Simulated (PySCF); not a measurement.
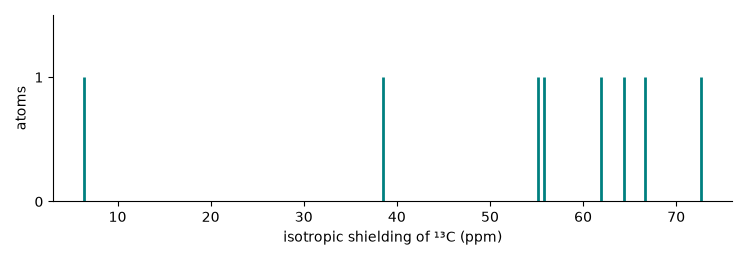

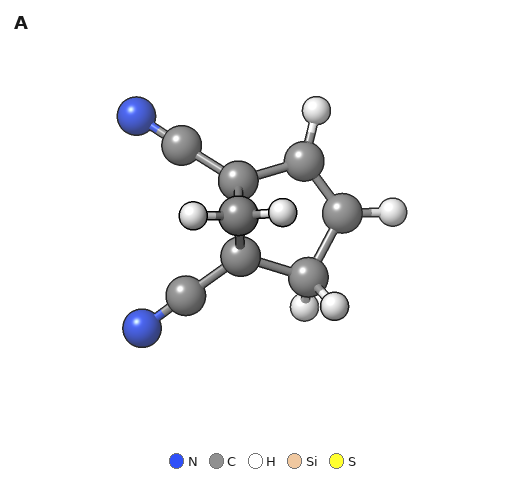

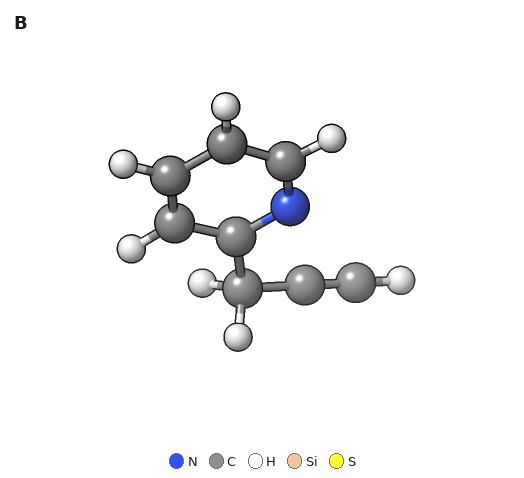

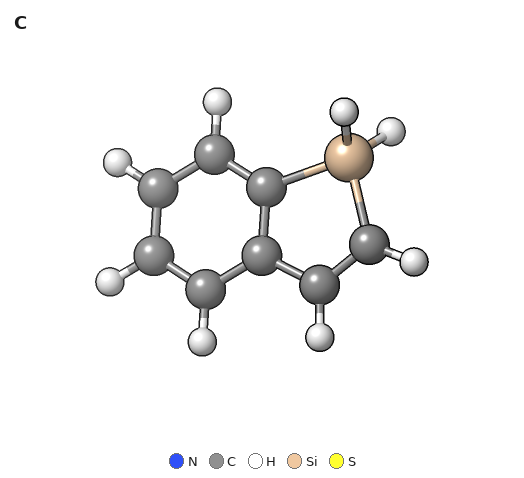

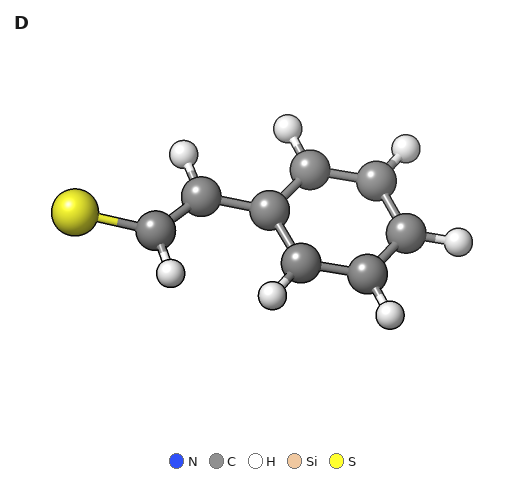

The sticks are computed shieldings of one of the molecules, for one fixed geometry (GFN2-xTB) with near-equal lines merged to their mean. Low shielding means a high chemical shift. Method: GIAO PBE0/pcSseg-1 NMR shielding, non-relativistic, gas phase (PySCF 2.14.0).

Question: Which molecule gives this pattern?

Answer: D, `[S-]/C=C/c1ccccc1`. Its 8 C atoms give lines at 6.4, 38.5, 55.2, 55.8, 61.9, 64.4, 66.6, 72.7 ppm.

The geometry is semi-empirical. Around Si such bond lengths and angles can be off by a tenth of an ångström or more and by several degrees, and values that hang on the shape move with them.

Timing: 4 timed runs behind this (PBE0/pcSseg-1 NMR shielding; inputs of 16 to 17 atoms) needed 27 to 62 s of wall time each, on one thread of various Intel Xeon processors. The hosts were shared, so the times are rough.
